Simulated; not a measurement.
**Vibrations at V_Al-H2 in AlAs (F-43m)**

Aim: the vibrational modes that V_Al-H2 brings to AlAs (F-43m) at charge −1. Model: a cell of 64 host atoms with 1 Al taken out and 2 H put in, relaxed beforehand.

Method: plane-wave PAW DFT, PBE; finite-displacement force constants among the atoms nearest to a defect, the others at rest.

## Step 1: Starting point

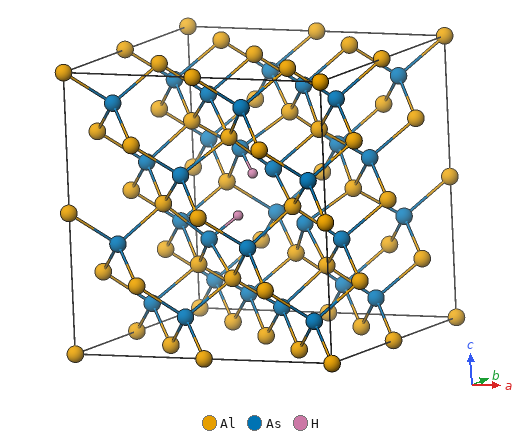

The cell as given, slightly off an axis (aluminium orange, arsenic blue, hydrogen pink). Bonds to atoms that aren't drawn are left out. Some periodic images of atoms are drawn too.

The cell holds 65 atoms: 31 Al, 32 As and 2 H. Its edges and angles: a = 11.456 Å, b = 11.456 Å, c = 11.456 Å, α = 90.0°, β = 90.0°, γ = 90.0°. It derives from AlAs (space group F-43m). Nearest the centre at fractional (0.500, 0.500, 0.500): H65 at 1.22 Å, H64 at 1.23 Å, As53 at 2.29 Å, As46 at 2.29 Å, As31 at 2.73 Å, As8 at 2.74 Å, Al59 at 3.96 Å, Al58 at 3.96 Å. The cell carries charge −1.

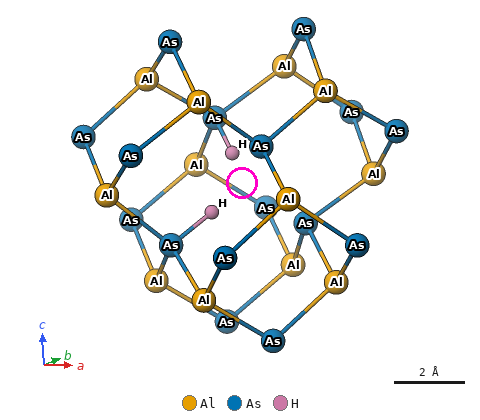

The atoms within 5 Å of the centre. A ring marks the centre wherever it is empty.

The cell's shortest repeat is 11.5 Å.

## Step 2: Vibrational modes, charge −1

Forces under small displacements give the force constants. A mode that lives on the defect needs only the atoms around it, at up to six displacements each.

The 6 atoms nearest to the defect's starting centre are displaced in turn, the others stay at rest.

File phon.qm1/input.yaml:

```yaml
crystal:
  lattice:
    - [11.45576723, 0.0, 0.0]
    - [0.0, 0.0, -11.45576723]
    - [0.0, 11.45576723, 0.0]
  atoms:
    - { symbol: Al, position: [0.00106474815, -0.00033426953, -0.00018658048] }
    - { symbol: Al, position: [-0.00059595067, 0.25125730243, 0.25140711769] }
    - { symbol: Al, position: [0.25185267777, -0.00111314539, 0.25013491821] }
    - { symbol: Al, position: [0.25186909392, 0.24999153488, -0.00089143234] }
    - { symbol: As, position: [0.12429862501, 0.12298650049, 0.3745239944] }
    - { symbol: As, position: [0.12433236422, 0.37441318906, 0.12319798074] }
    - { symbol: As, position: [0.37589218803, 0.12330365374, 0.12349607282] }
    - { symbol: As, position: [0.36354425993, 0.36119060171, 0.36136583973] }
    - { symbol: Al, position: [-0.0016798283, -0.00034626882, 0.49980592085] }
    - { symbol: Al, position: [0.00021370465, 0.24929379101, 0.75020401186] }
    - { symbol: Al, position: [0.25185175079, 0.00044641136, 0.74948852187] }
    - { symbol: Al, position: [0.24847320864, 0.24426623621, 0.50287398944] }
    - { symbol: As, position: [0.12635801845, 0.12466477777, 0.87485748966] }
    - { symbol: As, position: [0.12622205929, 0.37446219923, 0.62498762165] }
    - { symbol: As, position: [0.37882923903, 0.12502612868, 0.62686991087] }
    - { symbol: As, position: [0.37883508279, 0.37258736307, 0.87447073045] }
    - { symbol: Al, position: [-0.00164887297, 0.49966102924, -0.00018729435] }
    - { symbol: Al, position: [0.00021861132, 0.75003174324, 0.24942256742] }
    - { symbol: Al, position: [0.24851807519, 0.50278215551, 0.24447750881] }
    - { symbol: Al, position: [0.25187539918, 0.74933073549, 0.0005288444] }
    - { symbol: As, position: [0.12622325041, 0.62486456778, 0.37464545403] }
    - { symbol: As, position: [0.12636072002, 0.87466547154, 0.12477146264] }
    - { symbol: As, position: [0.37884518138, 0.62673497599, 0.12515839354] }
    - { symbol: As, position: [0.3788214238, 0.87429886522, 0.3727594499] }
    - { symbol: Al, position: [-0.00063039277, 0.49966460402, 0.4998191162] }
    - { symbol: Al, position: [-0.00059559158, 0.74807361373, 0.74822713741] }
    - { symbol: Al, position: [0.2485138523, 0.49654869457, 0.75515416585] }
    - { symbol: Al, position: [0.24847330818, 0.75505937938, 0.49675621488] }
    - { symbol: As, position: [0.12433517088, 0.62491714149, 0.87643688592] }
    - { symbol: As, position: [0.12430019592, 0.87633960683, 0.62510531301] }
    - { symbol: As, position: [0.3635508512, 0.63812934539, 0.63825386398] }
    - { symbol: As, position: [0.37588082893, 0.87602919077, 0.8761388399] }
    - { symbol: Al, position: [0.50228659479, -0.00033978577, -0.00018309894] }
    - { symbol: Al, position: [0.50532656128, 0.24540754708, 0.24557887357] }
    - { symbol: Al, position: [0.75164197301, -0.00036594293, 0.25029409764] }
    - { symbol: Al, position: [0.75165004044, 0.25011558134, -0.00024241718] }
    - { symbol: As, position: [0.62836678562, 0.12547406322, 0.37665888195] }
    - { symbol: As, position: [0.62836291451, 0.37647090497, 0.12561153227] }
    - { symbol: As, position: [0.87668803718, 0.1251071035, 0.12525920167] }
    - { symbol: As, position: [0.87389009053, 0.37547713345, 0.37564947573] }
    - { symbol: Al, position: [0.50165624586, -0.00034315305, 0.4998146752] }
    - { symbol: Al, position: [0.51053739638, 0.2534772997, 0.74600240947] }
    - { symbol: Al, position: [0.75164724189, -0.00030004495, 0.74933491573] }
    - { symbol: Al, position: [0.7461340761, 0.25626928414, 0.507489728] }
    - { symbol: As, position: [0.62691113543, 0.12385394555, 0.87559646348] }
    - { symbol: As, position: [0.6148498735, 0.38373286515, 0.61577136974] }
    - { symbol: As, position: [0.87547430091, 0.12554554805, 0.62437754675] }
    - { symbol: As, position: [0.87546446766, 0.37511139656, 0.87392741895] }
    - { symbol: Al, position: [0.50168834742, 0.49966276597, -0.00019337122] }
    - { symbol: Al, position: [0.51053457899, 0.74584416883, 0.25363732149] }
    - { symbol: Al, position: [0.74612488354, 0.50728815554, 0.25641921865] }
    - { symbol: Al, position: [0.75165125322, 0.74920975949, -0.00012393345] }
    - { symbol: As, position: [0.61484821743, 0.61558857475, 0.38386586429] }
    - { symbol: As, position: [0.62690877313, 0.87547105315, 0.1240424682] }
    - { symbol: As, position: [0.87546659238, 0.62420992704, 0.12570158866] }
    - { symbol: As, position: [0.87546296091, 0.87376868155, 0.37524381696] }
    - { symbol: Al, position: [0.50531009124, 0.75392930622, 0.75406376223] }
    - { symbol: Al, position: [0.74612714081, 0.4920386603, 0.74321212193] }
    - { symbol: Al, position: [0.74612629203, 0.74305406803, 0.4921485216] }
    - { symbol: As, position: [0.62836358872, 0.62286281605, 0.87401558616] }
    - { symbol: As, position: [0.62836311284, 0.87385264763, 0.62297920491] }
    - { symbol: As, position: [0.87389251569, 0.62385351407, 0.62398550492] }
    - { symbol: As, position: [0.87668645485, 0.87422200434, 0.87437173132] }
    - { symbol: H, position: [0.4442209291, 0.43527052184, 0.43562216522] }
    - { symbol: H, position: [0.44427816078, 0.5640796946, 0.56402402448] }
  host:
    repeats: [2, 2, 2]
    atoms:
      - { symbol: Al, position: [0.0, 0.0, 0.0] }
      - { symbol: Al, position: [0.0, 0.5, 0.5] }
      # ... 6 more atoms of the perfect host
total_charge: -1
basis:
  ecutwfc: 420
  xc_grid: 2
hamiltonian:
  xc: pbe
kpoints:
  mp_grid: { grid: [1, 1, 1] }
scf:
  occupations: { method: fermi_dirac, width: 0.01 }
  max_iter: 60
output: {}
checkpoint:
  read: "../qm1.relax_smeared.run"
  write: "../phon.qm1.run"
  compress: false
  write_wavefunctions: false
  write_every: 100000
phonons:
  supercell: [1, 1, 1]
  displaced_sites: [7, 30, 45, 52, 63, 64]
```

Run with:

```
$ dft run input.yaml --threads 4 --pin off --max-ram 7536MiB --backend cpu --events-out ev --progress --plain --runs-dir out
```

Numbers of over 12 decimals in the logs are rounded to 6 here.

The program printed:

```text
[... repeated set-up lines and file paths are left out, and long positions are rounded to six places ...]
Engine: dft, aarch64-unknown-linux-gnu
Pseudopotentials: kind: paw
Pseudopotential: Al, paw, valence charge 3, recommended cutoff 420 eV (normal), Al.paw
Pseudopotential: As, paw, valence charge 15, recommended cutoff 420 eV (normal), As.paw
Pseudopotential: H, paw, valence charge 1, recommended cutoff 420 eV (normal), H.paw
Functional definition: PBE
  parameter kappa = 0.804
  parameter beta = 0.066725
  exchange = pbe_x(kappa = kappa, mu = beta*pi^2/3)
  correlation = pbe_c(beta = beta)
Crystal: 65 atoms, lattice volume = 1503.393 Å³
Basis set: ecut = 420 eV, 29423 PW (Γ), exchange–correlation on 160×160×160 points (8 copies of the dense FFT grid, shifted against one another)
Bands: 353, of which v1, the nominal top of the filled ones, is band 288 counted from 1 (287 counted from 0)
Symmetry: 1 space group operations
k-points: 1
Non-local potential: Al, projectors of the file, l = 0: 2, l = 1: 2, l = 2: 1
Non-local potential: As, projectors of the file, l = 0: 2, l = 1: 2, l = 2: 3, l = 3: 1
Non-local potential: H, projectors of the file, l = 0: 2, l = 1: 1
PAW form: soft (Blöchl's): semilocal exchange-correlation on the pseudo side does not see the compensation charge
PAW one-centre angular grid: Al, 110 points (default); XC on 64 Gauss nodes
PAW one-centre angular grid: As, 590 points (default); XC on 64 Gauss nodes
PAW one-centre angular grid: H, 110 points (default); XC on 64 Gauss nodes
Initial density: read from a saved state, or passed on in memory by an earlier SCF of this step, an earlier step, the calling program or the single point that the run made first
Initial wavefunctions: those read from a saved state, or passed on in memory by an earlier step or the calling program
Functional: x = pbe(κ = 0.804, μ = 0.219515), c = pbe(β = 0.066725)
iter 1 solved again at ethr=2.62e-12 eV; its pass at ethr=3.10e-3 eV (dr2=1.51e-8 eV) is discarded
SCF iter   1: F=—  HF=-172109.206955 eV  |F-HF|=—  |Δ(HF+E_count)|=         —  Δρ=8.54e-7  dr2=1.51e-8  ethr=2.62e-12  ⟨swp⟩=3.0  Hψ=987  notcnv=0
preconditioner: auto → Resta (q_TF=auto, 2.325 Å⁻¹)  ε∞=4.4  [insulator: Δε(μ)=1.097 eV  Ē_g=8.350 eV  σ=0.010 eV  W_gap=1.00  n_scr=304 (ndim 8)  ℏωp=15.3 eV  f_vac=0.012  D(μ)=0.00/eV (n_scr^D=0)  ε∞_Penn≈4.4]
SCF iter   2: F=—  HF=-172109.206955 eV  |F-HF|=—  |Δ(HF+E_count)|=   1.40e-9  Δρ=5.32e-7  dr2=5.71e-9  ethr=2.62e-12  ⟨swp⟩=2.0  Hψ=641  notcnv=0
SCF iter   3: F=—  HF=-172109.206955 eV  |F-HF|=—  |Δ(HF+E_count)|=   4.22e-9  Δρ=3.20e-7  dr2=2.28e-9  ethr=1.00e-12  ⟨swp⟩=2.0  Hψ=476  notcnv=0
SCF iter   4: F=-172109.206955 eV  HF=-172109.206955 eV  |F-HF|=5.82e-11  |Δ(HF+E_count)|=   2.82e-9  Δρ=4.15e-8  dr2=3.04e-11  ethr=1.00e-12  ⟨swp⟩=3.0  Hψ=1197  notcnv=0
SCF 1 converged in 4 iterations: F = -172109.206955 eV  dr2 = 3.04e-11
[...]
SCF 2 converged in 8 iterations: F = -172109.206909 eV  dr2 = 9.55e-13
[...]
SCF 3 converged in 7 iterations: F = -172109.206910 eV  dr2 = 1.15e-12
[...]
SCF 4 converged in 8 iterations: F = -172109.206916 eV  dr2 = 1.06e-12
[...]
SCF 5 converged in 7 iterations: F = -172109.206908 eV  dr2 = 1.12e-12
[...]
SCF 6 converged in 8 iterations: F = -172109.206908 eV  dr2 = 1.02e-12
[...]
SCF 7 converged in 6 iterations: F = -172109.206916 eV  dr2 = 5.89e-12
[...]
SCF 8 converged in 8 iterations: F = -172109.206910 eV  dr2 = 9.54e-13
[...]
SCF 9 converged in 7 iterations: F = -172109.206910 eV  dr2 = 1.25e-12
[...]
SCF 10 converged in 8 iterations: F = -172109.206911 eV  dr2 = 1.03e-12
[...]
SCF 11 converged in 7 iterations: F = -172109.206913 eV  dr2 = 1.01e-12
[...]
SCF 12 converged in 8 iterations: F = -172109.206914 eV  dr2 = 1.05e-12
[...]
SCF 13 converged in 7 iterations: F = -172109.206910 eV  dr2 = 1.10e-12
[...]
SCF 14 converged in 8 iterations: F = -172109.206933 eV  dr2 = 1.05e-12
[...]
SCF 33 converged in 7 iterations: F = -172109.206927 eV  dr2 = 1.25e-12
[...]
SCF 34 converged in 8 iterations: F = -172109.206930 eV  dr2 = 9.61e-13
[...]
SCF 35 converged in 7 iterations: F = -172109.206927 eV  dr2 = 1.50e-12
[...]
SCF 36 converged in 8 iterations: F = -172109.206929 eV  dr2 = 9.66e-13
[...]
SCF 37 converged in 7 iterations: F = -172109.206928 eV  dr2 = 1.50e-12
SCF converged after 4 iterations
Free energy (F): -172109.206955 eV
Harris-Foulkes:  -172109.206955 eV  (|F-HF|=5.82e-11)
Internal energy: -172109.206955 eV  (E = F + TS)
E sigma→0 (E₀):  -172109.206955 eV
Fermi energy:    6.825575 eV
--- Per-component energies (eV) ---
  E_band       = -8741.087127
  E_kinetic    = 4052.360613
  E_local      = -68688.357073  (includes V_loc(G=0)·N_el)
  E_nonlocal   = -21129.194951
  E_hartree    = 36600.963516
  E_xc         = -3784.788300
  E_vxc        = -3458.333322  (∫ρ·V_xc dr)
  E_paw        = -73233.594170  (= ΣΔE_a)
  E_vpaw       = 7280.512979  (= ΣTr[D̂ρ^β])
  E_aug_tail   = -0.002107  (compensation charges beyond the density's cutoff)
  E_ewald      = -45926.594484
  E_smearing   = -0.000000  (= −TS)
  E_closure    = 0.000000  (closes the sum)
  E_deformation_potential = -12.365993  (in the stress; not in F)
  Σ components = -172109.206955   (vs F -172109.206955, Δ=0.00e0)
--- Forces (eV/Å), atoms counted from 1 ---
  atom   1  Al     0.00034331     0.00010567     0.00018339
  atom   2  Al    -0.00031332    -0.00028235     0.00005558
  [... 5 atoms left out ...]
  atom   8  As    -0.00017651     0.00156966    -0.00169965
  [... 22 atoms left out ...]
  atom  31  As    -0.00003778    -0.00031739     0.00092380
  [... 12 atoms left out ...]
  atom  44  Al    -0.00036535     0.00013791    -0.00013649
  [... 1 atom left out ...]
  atom  46  As     0.00058032    -0.00064288    -0.00002372
  [... 4 atoms left out ...]
  atom  51  Al     0.00055347    -0.00054094    -0.00082737
  [... 1 atom left out ...]
  atom  53  As     0.00045149     0.00057745     0.00017964
  [... 4 atoms left out ...]
  atom  58  Al     0.00038993     0.00055022     0.00072241
  atom  59  Al    -0.00014498    -0.00016956     0.00001146
  [... 4 atoms left out ...]
  atom  64  H     -0.00035060    -0.00072175     0.00005363
  atom  65  H     -0.00069339     0.00034652     0.00041055
  max |Σ_I F_I| component: 1.06e-6 eV/Å
--- Band table (eV) ---
  k-point 0: bands = ["-28.8008", "-28.8006", "-28.7570", "-28.7570", [... 345 left out ...] "11.4307", "11.4463", "11.4570", "11.4646"]
--- Phonons: 36 displaced members + reference (amplitude 0.0025 Å, Σ member SCF iterations 267) ---
  symmetry images taken by strict's conditions (phonons.symmetry_images: auto; settled by no image being taken that strict refuses)
  force constants formed among 6 of 65 sites (As 7, As 30, As 45, As 52, H 63, H 64); the other 59 at rest. The modes move the named sites alone.
  the frequencies, the zero-point energy and the sums are of the block with the acoustic sum rule laid on its rows. Row sums over every site: 4.2e-5 eV/Å² at the most
  transpose residual: 2.5e-5 eV/Å²
  largest component of a force at the reference: 1.7e-3 eV/Å on a named site, 1.8e-3 eV/Å on a site at rest
  frequencies among the named sites at Γ of the cell (cm⁻¹): 123.31 127.12 135.23 144.02 183.34 184.85 185.62 188.34 189.32 191.41 191.58 195.05 471.90 490.20 539.15 570.24 2131.81 2139.63
  unstable modes among the named sites: 0
  frequencies as built, with no sum rule (cm⁻¹): 123.31 127.13 135.23 144.03 183.34 184.85 185.62 188.34 189.32 191.41 191.58 195.05 471.90 490.19 539.15 570.24 2131.81 2139.63
  zero-point energy: 0.519626 eV/cell   skipped modes (ω ≤ 0): 0
  not written: the harmonic force-constant file, the file of eigenvectors (these modes' are written with the force constants), the density of states and the dispersion, which are of every site
```

The job ended after 13 min (4 threads of Arm Neoverse N1, shared host; peak memory 1.9 GiB; 50 min of CPU time).

Reading the cycles: dr2 is the Hartree energy of the density residual (eV), the measure of convergence; HF is the Harris–Foulkes estimate of the energy, which meets the free energy F at convergence.

Frequencies (cm⁻¹): 123, 127, 135, 144, 183, 185, 186, 188, 189, 191, 192, 195, 472, 490, 539, 570, 2132, 2140.

The highest modes, neighbours within 0.3 cm⁻¹ together, with the atoms that hold the largest share of the mass-weighted motion:

```csv
mode (cm⁻¹),modes,mostly on,share
2140,1,2 H atoms,0.99
2132,1,2 H atoms,0.99
570,1,2 H atoms,0.99
539,1,2 H atoms,0.98
490,1,2 H atoms,0.97
472,1,2 H atoms,0.97
195,1,2 As atoms,1.00
191,2,4 As atoms,1.00
189,1,2 As atoms,0.98
188,1,4 As atoms,0.99
186,1,4 As atoms,0.98
```

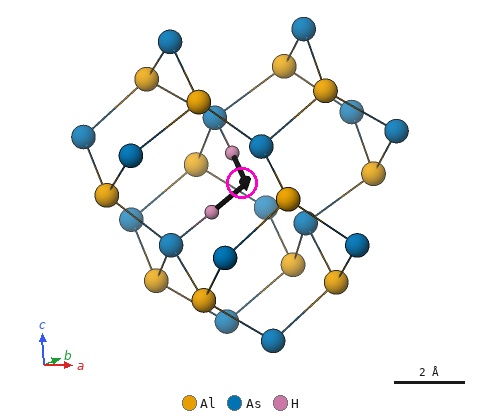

Displacements in the mode at 2140 cm⁻¹; arrows are exaggerated. A ring marks the centre wherever it is empty.

## Step 3: What came out

| Item | Value |
| --- | --- |
| atoms displaced | 6 |
| highest modes | 2140, 2132, 570, 539 cm⁻¹ |
| highest mode lies on | 2 H atoms, share 0.99 |

In words: The highest mode among the displaced atoms lies at 2140 cm⁻¹, with a share of 0.99 on 2 H atoms. More than 3 % above the host's highest zone-centre mode (382 cm⁻¹, from a linear-response run of the host's unit cell, which may be at another functional or a lower cutoff, so it is good to some per cent) lie 2140 cm⁻¹ (2 H atoms), 2132 cm⁻¹ (2 H atoms), 570 cm⁻¹ (2 H atoms), 539 cm⁻¹ (2 H atoms), 490 cm⁻¹ (2 H atoms), 472 cm⁻¹ (2 H atoms). A mode above the host's spectrum can't spread into the crystal, and holding atoms can only lower the highest mode, so that one is local unless the host has higher modes off the zone centre. In the relaxed cell the nearest neighbours of H64 are As8 at 1.52 Å, H65 at 2.08 Å and As46 at 2.90 Å. The highest mode is shared by several hydrogen atoms, so no shift for one replaced atom is given for it. Limits: harmonic modes at zero temperature, the far atoms held, one cell of 65 atoms sampled at the zone centre, and PBE's own bond lengths, which move frequencies by a few per cent.

[Logs are printed without paths, hosts, clocks, repeated set-up lines and the standing remarks that a program may print on its own settings, such as how far it seeks lower states.]

[Hosts, paths, dates, database ids (printed as entryN), source tags and the programs' standing remarks are cut or masked in the printed files.]

[For some hosts the program warned that the k-mesh of the response run may be too coarse for force constants and the static dielectric constant; such warnings are not shown here.]
